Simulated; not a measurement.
# CH6B2S: geometry relaxation (part 1 of 2)

CH6B2S, SMILES BCBS, computed with RKS PBE-D4/def2-SVP.

It belongs to a series of runs on one base structure; here: end point A relaxed.

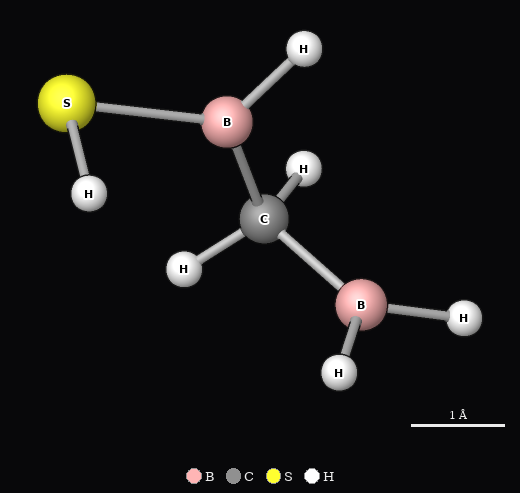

Figure 1. The input geometry (ball-and-stick view, seen at a tilt).

### The input
```yaml
crystal:
  periodic: [false, false, false]
  atoms:
    - { symbol: B, position_ang: [-0.776, 1.2737, -0.0446] }
    - { symbol: C, position_ang: [-0.2968, 0.0609, 0.757] }
    - { symbol: B, position_ang: [0.9319, -0.5635, 0.0048] }
    - { symbol: S, position_ang: [0.9707, -2.3155, -0.6466] }
    - { symbol: H, position_ang: [-1.2262, 1.1774, -1.1768] }
    - { symbol: H, position_ang: [-0.8409, 2.4034, 0.445] }
    - { symbol: H, position_ang: [0.0314, 0.3835, 1.7825] }
    - { symbol: H, position_ang: [-1.0655, -0.6727, 0.8274] }
    - { symbol: H, position_ang: [1.952, 0.0916, -0.0833] }
    - { symbol: H, position_ang: [0.4026, -1.89, -1.8624] }
basis:
  gaussian: { orbitals: def2-SVP }
hamiltonian:
  xc: pbe
  dispersion: d4
relax:
  f_tol: 0.015
  max_steps: 40
```

Machine: 1 thread of Intel Xeon @ 2.50GHz (Skylake/Cascade Lake), 189 GiB of memory available, shared host.

Command:
```bash
dft run input.yaml --threads 1 --pin off --max-ram 2048MiB --backend cpu --events-out ev --progress --plain --runs-dir out
```

### Log
```
The last accepted step is kept in [file] (removed where the run ends without a failure and the disk answers)
Engine: dft, x86_64-unknown-linux-gnu
Functional definition: PBE
  parameter kappa = 0.804
  parameter beta = 0.06672455060314922
  exchange = pbe_x(kappa = kappa, mu = beta*pi^2/3)
  correlation = pbe_c(beta = beta)
1019 factors; their error is unknown
mean field evaluation 1: about -13300.7138 eV, gradient 5.2e1 eV
mean field evaluation 2: about -13289.9527 eV, gradient 7.7e1 eV
mean field evaluation 4: about -13307.9323 eV, gradient 3.5e0 eV
mean field evaluation 8: about -13307.9691 eV, gradient 5.3e-2 eV
mean field evaluation 16: about -13307.9289 eV, gradient 9.0e-5 eV
mean field -13307.92892756 eV, -489.0573676496 hartree, gradient 1.4e-5 eV, S^2 0.000000; 0 other end points of the search recorded, 0 dependent functions left out
the calculation of the forces begins
reference -13307.92896272 eV, -489.0573689419 hartree; 19, 19 occupied and 71, 71 virtual orbitals, 1019 factors
relax step   1: F+E_penalty+E_count = -13308.10884201 eV  Δ(F+E_penalty+E_count) = +0.000e0 eV  max|allowed force component| = 1.588e0 eV/Å  Δτ_max = 0.0000 Å  (27 SCF iters, accepted)
these checks for a lower state are left out or cut short: starts, cluster_reference, orbital_swaps, neighbouring_geometries, increment
1019 factors; their error is unknown
mean field -13308.03696364 eV, -489.0613379024 hartree, gradient 6.0e-6 eV, S^2 0.000000; 0 other end points of the search recorded, 0 dependent functions left out
[... from here on the field's lines of each further geometry are left out, up to the last ...]
relax step   2: F+E_penalty+E_count = -13308.21780901 eV  Δ(F+E_penalty+E_count) = -1.090e-1 eV  max|allowed force component| = 7.348e-1 eV/Å  Δτ_max = 0.1227 Å  (27 SCF iters, accepted)
relax step   3: F+E_penalty+E_count = -13308.36880124 eV  Δ(F+E_penalty+E_count) = -1.510e-1 eV  max|allowed force component| = 7.380e-1 eV/Å  Δτ_max = 0.1950 Å  (32 SCF iters, accepted)
relax step   4: F+E_penalty+E_count = -13308.60385879 eV  Δ(F+E_penalty+E_count) = -2.351e-1 eV  max|allowed force component| = 1.005e0 eV/Å  Δτ_max = 0.1959 Å  (34 SCF iters, accepted)
relax step   5: F+E_penalty+E_count = -13308.86759191 eV  Δ(F+E_penalty+E_count) = -2.637e-1 eV  max|allowed force component| = 1.128e0 eV/Å  Δτ_max = 0.2000 Å  (36 SCF iters, accepted)
relax step   6: F+E_penalty+E_count = -13309.02412062 eV  Δ(F+E_penalty+E_count) = -1.565e-1 eV  max|allowed force component| = 1.183e0 eV/Å  Δτ_max = 0.1941 Å  (33 SCF iters, accepted)
relax step   7: F+E_penalty+E_count = -13309.02828579 eV  Δ(F+E_penalty+E_count) = -4.165e-3 eV  max|allowed force component| = 1.048e0 eV/Å  Δτ_max = 0.2000 Å  (32 SCF iters, accepted)
relax step   8: F+E_penalty+E_count = -13309.08148251 eV  Δ(F+E_penalty+E_count) = -5.320e-2 eV  max|allowed force component| = 3.806e-1 eV/Å  Δτ_max = 0.1998 Å  (28 SCF iters, accepted)
relax step   9: F+E_penalty+E_count = -13309.12116965 eV  Δ(F+E_penalty+E_count) = -3.969e-2 eV  max|allowed force component| = 3.333e-1 eV/Å  Δτ_max = 0.1238 Å  (27 SCF iters, accepted)
relax step  10: F+E_penalty+E_count = -13309.13075389 eV  Δ(F+E_penalty+E_count) = -9.584e-3 eV  max|allowed force component| = 2.097e-1 eV/Å  Δτ_max = 0.0618 Å  (27 SCF iters, accepted)
relax step  11: F+E_penalty+E_count = -13309.13284257 eV  Δ(F+E_penalty+E_count) = -2.089e-3 eV  max|allowed force component| = 2.631e-1 eV/Å  Δτ_max = 0.1982 Å  (27 SCF iters, accepted)
relax step  12: F+E_penalty+E_count = -13309.13649596 eV  Δ(F+E_penalty+E_count) = -3.653e-3 eV  max|allowed force component| = 2.032e-1 eV/Å  Δτ_max = 0.0467 Å  (29 SCF iters, accepted)
relax step  13: F+E_penalty+E_count = -13309.13787009 eV  Δ(F+E_penalty+E_count) = -1.374e-3 eV  max|allowed force component| = 9.055e-2 eV/Å  Δτ_max = 0.0981 Å  (28 SCF iters, accepted)
relax step  14: F+E_penalty+E_count = -13309.14076530 eV  Δ(F+E_penalty+E_count) = -2.895e-3 eV  max|allowed force component| = 2.577e-2 eV/Å  Δτ_max = 0.0396 Å  (29 SCF iters, accepted)
relax step  15: F+E_penalty+E_count = -13309.14121117 eV  Δ(F+E_penalty+E_count) = -4.459e-4 eV  max|allowed force component| = 2.775e-2 eV/Å  Δτ_max = 0.0342 Å  (29 SCF iters, accepted)
relax step  16: F+E_penalty+E_count = -13309.14192498 eV  Δ(F+E_penalty+E_count) = -7.138e-4 eV  max|allowed force component| = 3.135e-2 eV/Å  Δτ_max = 0.0657 Å  (29 SCF iters, accepted)
relax step  17: F+E_penalty+E_count = -13309.14241560 eV  Δ(F+E_penalty+E_count) = -4.906e-4 eV  max|allowed force component| = 6.071e-2 eV/Å  Δτ_max = 0.0766 Å  (29 SCF iters, accepted)
relax step  18: F+E_penalty+E_count = -13309.14261124 eV  Δ(F+E_penalty+E_count) = -1.956e-4 eV  max|allowed force component| = 6.445e-2 eV/Å  Δτ_max = 0.0239 Å  (30 SCF iters, accepted)
relax step  19: F+E_penalty+E_count = -13309.14276101 eV  Δ(F+E_penalty+E_count) = -1.498e-4 eV  max|allowed force component| = 5.673e-2 eV/Å  Δτ_max = 0.0153 Å  (31 SCF iters, accepted)
relax step  20: F+E_penalty+E_count = -13309.14265743 eV  Δ(F+E_penalty+E_count) = +1.036e-4 eV  max|allowed force component| = 8.825e-2 eV/Å  Δτ_max = 0.0233 Å  (30 SCF iters, rejected (line search))
relax step  21: F+E_penalty+E_count = -13309.14313051 eV  Δ(F+E_penalty+E_count) = -3.695e-4 eV  max|allowed force component| = 9.924e-3 eV/Å  Δτ_max = 0.0113 Å  (31 SCF iters, accepted)
the calculation of the forces begins
reference -13308.94906993 eV, -489.0948571903 hartree; 19, 19 occupied and 71, 71 virtual orbitals, 1019 factors
relax step  22: F+E_penalty+E_count = -13309.14316501 eV  Δ(F+E_penalty+E_count) = -3.450e-5 eV  max|allowed force component| = 7.465e-3 eV/Å  Δτ_max = 0.0160 Å  (31 SCF iters, accepted)
```

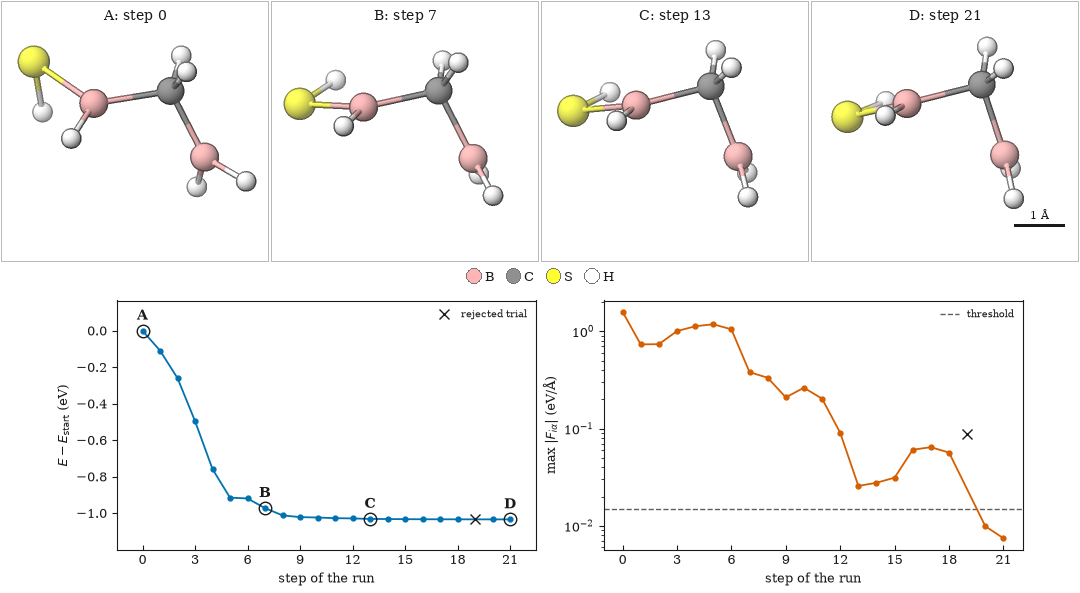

Figure 2. Frames of the relaxation (ball-and-stick view, seen at a tilt) above the curves, on which the letters mark them (the first geometry is step 0 here and step 1 in the log).

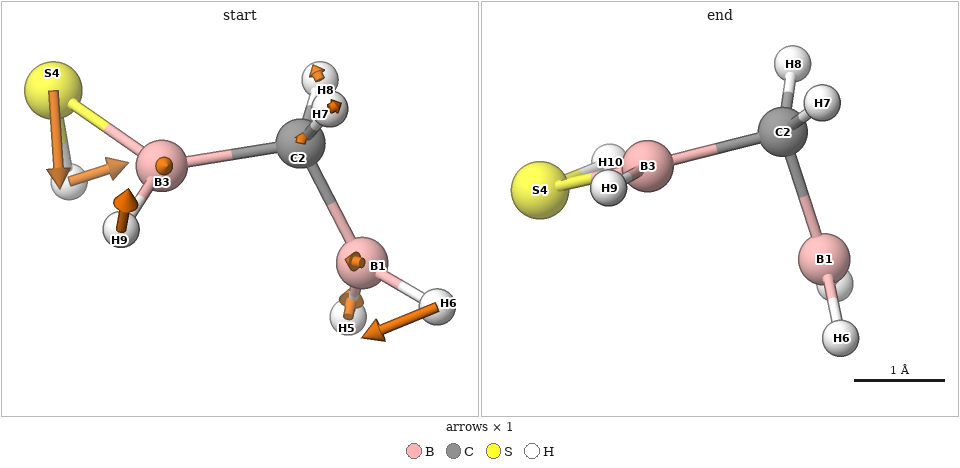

Figure 3. Before (left) and after (right) the relaxation, at one scale (ball-and-stick view, seen at a tilt). The orange arrows give the displacements, at true length. The atom that moves furthest after the best rigid fit is S4 (1.12 Å). By element the largest moves are S 1.12 Å, H 0.93 Å, B 0.26 Å, C 0.13 Å. Among the contacts that change: B3–S4 1.870 → 1.792 Å, C2–H8 1.065 → 1.108 Å, S4–H10 1.408 → 1.367 Å, B1–C2 1.531 → 1.561 Å. Among the angles that change: B1–C2–B3 108.0° → 96.2°, B3–S4–H10 90.5° → 98.9°, S4–B3–H9 117.5° → 113.0°. The energy falls by 1.034 eV in 21 geometry steps. The largest force component goes from 1.6 to 0.0075 eV/Å. The line search rejected the trial step at point 19 (counted from 0) and went back. (Atoms are counted from 1 in the order of the input.)

```
1019 factors; their error is unknown
mean field -13308.94903626 eV, -489.0948559530 hartree, gradient 9.1e-6 eV, S^2 0.000000; 1 other end points of the search recorded, 0 dependent functions left out
the calculation of the forces begins
reference -13308.94906993 eV, -489.0948571903 hartree; 19, 19 occupied and 71, 71 virtual orbitals, 1019 factors
Total energy: -13309.14319868 eV, -489.1019912902 hartree
Atom 0 at    -0.725972     1.072807    -0.202443 Å, force     0.000789     0.002211    -0.002605 eV/Å
Atom 1 at    -0.352354    -0.024304     0.842607 Å, force     0.002758    -0.002374     0.001497 eV/Å
Atom 2 at     1.015572    -0.439901     0.172738 Å, force    -0.007465     0.004116    -0.003210 eV/Å
Atom 3 at     1.146890    -1.440817    -1.308194 Å, force    -0.003255     0.001246     0.002774 eV/Å
Atom 4 at    -1.513704     0.829338    -1.099590 Å, force     0.002395    -0.000384     0.004423 eV/Å
Atom 5 at    -0.187954     2.165625    -0.184519 Å, force    -0.001647    -0.003672    -0.000085 eV/Å
Atom 6 at    -0.132952     0.385829     1.848389 Å, force    -0.002932    -0.000376    -0.001662 eV/Å
Atom 7 at    -1.075648    -0.862731     0.871018 Å, force     0.002117     0.002241    -0.001478 eV/Å
Atom 8 at     2.087721    -0.020424     0.559570 Å, force     0.001417    -0.004455    -0.002228 eV/Å
Atom 9 at    -0.178399    -1.716621    -1.496577 Å, force     0.005823     0.001448     0.002574 eV/Å
Dipole moment:    -0.176706    -0.176743     0.094358 e Å
```

### Trajectory as extended XYZ (Å, eV, eV/Å), 22 frames, from step=1 to step=22
```
10
Properties=species:S:1:pos:R:3:forces:R:3 step=1 energy=-13308.10884
B    -0.7760    1.2737   -0.0446   -0.8640   1.0541  -0.2466
C    -0.2968    0.0609    0.7570    1.5875   0.5196   0.5020
B     0.9319   -0.5635    0.0048    0.1181   0.0324   0.3249
S     0.9707   -2.3155   -0.6466   -0.3833   0.3073  -0.9274
H    -1.2262    1.1774   -1.1768    0.1118  -0.1508  -0.0140
H    -0.8409    2.4034    0.4450    0.2699  -0.2358  -0.1420
H     0.0314    0.3835    1.7825   -0.0243  -0.1160  -0.3405
H    -1.0655   -0.6727    0.8274   -1.2277  -1.1485   0.0110
H     1.9520    0.0916   -0.0833    0.1177   0.0092  -0.0221
H     0.4026   -1.8900   -1.8624    0.2945  -0.2715   0.8546
10
Properties=species:S:1:pos:R:3:forces:R:3 step=2 energy=-13308.21781
B    -0.8516    1.2536   -0.0430    0.5293   0.7348  -0.3506
C    -0.2954    0.0474    0.7606    0.1407   0.1126   0.2472
B     0.9718   -0.5467    0.0491   -0.0983   0.0407  -0.1491
S     0.9687   -2.2682   -0.6875    0.0344   0.2030  -0.5013
H    -1.2317    1.1239   -1.1994   -0.2505  -0.1144   0.1772
H    -0.7467    2.4117    0.3793   -0.1578  -0.3773  -0.0789
H     0.0176    0.3752    1.7803   -0.0173  -0.0220  -0.0823
H    -1.0600   -0.7392    0.8211   -0.2527  -0.3475  -0.0002
H     1.9966    0.1070   -0.0365    0.0589  -0.0889   0.2172
H     0.3139   -1.8160   -1.8211    0.0133  -0.1410   0.5208
10
Properties=species:S:1:pos:R:3:forces:R:3 step=3 energy=-13308.36880
B    -0.8286    1.2543   -0.0715    0.3545   0.3438  -0.1126
C    -0.2905    0.0349    0.7465   -0.3187  -0.0120  -0.1271
B     1.0082   -0.5337    0.0664    0.0299  -0.1953  -0.2159
S     1.0476   -2.2242   -0.7451   -0.1112   0.7176  -0.6396
H    -1.2589    1.1001   -1.2079   -0.1406  -0.0498   0.1695
H    -0.7202    2.4086    0.3502   -0.0719  -0.3115  -0.1159
H    -0.0061    0.3529    1.7745    0.0136  -0.0239  -0.0223
H    -1.0577   -0.7736    0.7736    0.1123   0.0718  -0.0079
H     2.0402    0.1167    0.0372    0.0354  -0.1682   0.3337
H     0.1492   -1.7873   -1.7208    0.0968  -0.3725   0.7380
10
Properties=species:S:1:pos:R:3:forces:R:3 step=4 energy=-13308.60386
B    -0.8101    1.2584   -0.0929    0.1459   0.1319  -0.0227
C    -0.2902    0.0277    0.7222   -0.2900  -0.0085  -0.1749
B     1.0338   -0.5189    0.0673    0.2052  -0.4470  -0.3264
S     1.1168   -2.1541   -0.8453    0.1922   1.0054  -0.0339
H    -1.2826    1.0953   -1.2096   -0.0711  -0.0053   0.1108
H    -0.7027    2.4058    0.3338    0.0094  -0.2211  -0.1192
H    -0.0244    0.3303    1.7593    0.0070  -0.0361  -0.0199
H    -1.0521   -0.7890    0.7244    0.1444   0.1472  -0.0238
H     2.0779    0.1130    0.1238   -0.0199  -0.2336   0.3254
H     0.0168   -1.8197   -1.5800   -0.3229  -0.3328   0.2846
10
Properties=species:S:1:pos:R:3:forces:R:3 step=5 energy=-13308.86759
B    -0.8042    1.2761   -0.1078   -0.0634  -0.0666  -0.0260
C    -0.2936    0.0340    0.6929   -0.0402   0.0319  -0.0090
B     1.0556   -0.4932    0.0676    0.2845  -0.6530  -0.5082
S     1.1784   -2.0404   -0.9590   -0.0276   1.1276   0.1317
H    -1.3308    1.1146   -1.1996   -0.0029   0.0225   0.0749
H    -0.6894    2.4127    0.3250    0.0907  -0.0787  -0.0903
H    -0.0359    0.3165    1.7375   -0.0476  -0.0098  -0.0014
H    -1.0418   -0.7931    0.6811    0.0988   0.1419  -0.0861
H     2.1324    0.0720    0.2356   -0.2189  -0.2354   0.2023
H    -0.0875   -1.9505   -1.4704   -0.0734  -0.2805   0.3121
```

Time and hardware: the PBE-D4/def2-SVP relaxation behind this (10 atoms in its input) took 2.9 min on one thread of Intel Xeon at 2.5 GHz (Skylake/Cascade Lake). The machine was shared, so the time is rough. The program was a development build.
